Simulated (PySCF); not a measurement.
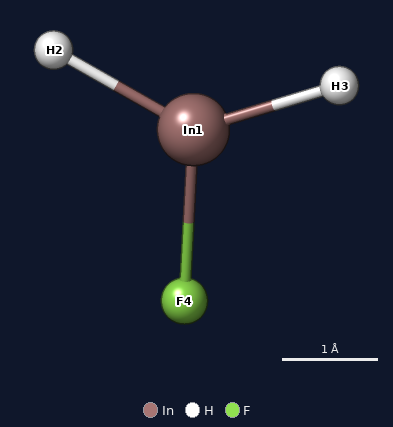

*The structure (ball-and-stick view, seen at a tilt; atoms are numbered from 1 in the order of the input). Sticks mark near contacts.*

Bond lengths as drawn: F–In 1.95 Å and H–In 1.69 Å.

Run report: InH₂F, single-point calculation

The run: single-point calculation of InH₂F, SMILES [H][In]([H])[F]. Method and program: r2SCAN/STO-3G, RKS (PySCF 2.14.0).

The geometry comes from this level: GFN2-xTB.

Input file (run.py)
```python
from pyscf import gto, dft

mol = gto.M(
    atom='''
In       0.069180       0.117330      -0.000190
H        1.751200      -0.073770       0.013580
H       -0.891440       1.509340      -0.018860
F       -0.928940      -1.552910       0.005460
''',
    max_memory=1860,
    verbose=3,
    spin=0,
    basis='sto-3g',
)

mf = dft.RKS(mol, xc='r2scan')
mf.grids.level = 5
mf.conv_tol = 1e-10
mf.kernel()
if not mf.converged:
    mf = mf.newton().run(mf.mo_coeff, mf.mo_occ)

e_final = mf.e_tot
print('Final energy', e_final)
```

Launched with:
```bash
OMP_NUM_THREADS=1 python run.py
```

What the program printed
```
converged SCF energy = -5784.6025055202
Final energy -5784.602505520202
```

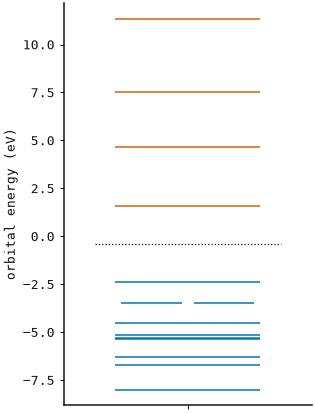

*Orbital energies near the frontier; the dotted line parts filled from empty levels, and levels within 0.02 eV of each other stand side by side.*

Highest filled −2.36 eV, lowest empty 1.59 eV, 3.95 eV apart.

Summary

| quantity | value |
| --- | --- |
| outcome | converged |
| total energy | −5784.602506 hartree |
| basis functions | 34 |
| HOMO | −2.36 eV |
| LUMO | 1.59 eV |
| dipole moment | 0.22 D |
| hardware | 1 thread of Intel Xeon (Sapphire Rapids), 192 GiB of memory available, shared host |
| wall time | 8.4 s |
| peak memory | 0.26 GiB |

Remarks

Also noted for this run: no relativistic term for heavy atoms.
